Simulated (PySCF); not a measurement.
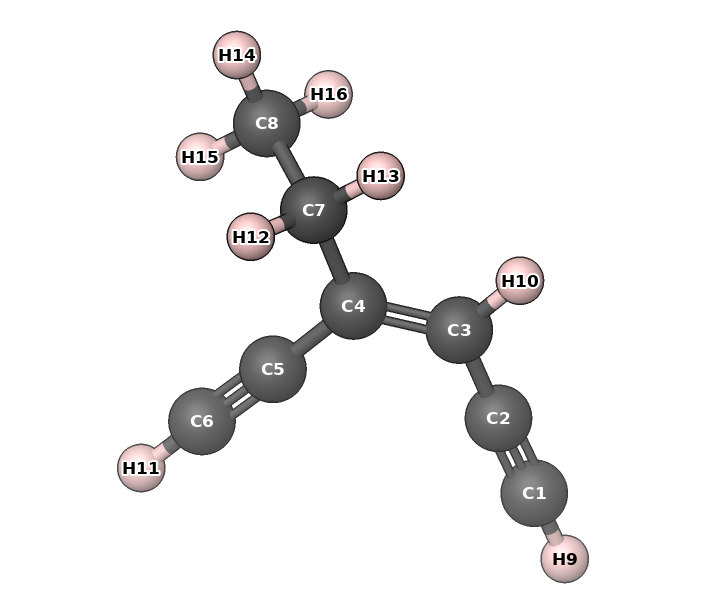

Atoms fade into the background with distance from the viewer. The computed structure is the end point of a GFN2-xTB optimisation. No frequency run is at hand to confirm it as a minimum.

Which atoms or bonds are stereogenic?

Answer. Double bonds: C3=C4.

What are the Cahn–Ingold–Prelog descriptors?

Answer. C3=C4: Z.

Write the isomeric SMILES.

Answer. C#C/C=C(\C#C)CC

Time and hardware: the TDDFT B3LYP/def2-SVPD run behind this (16 atoms in its input) took 41 s of wall time on one thread (processor not recorded).
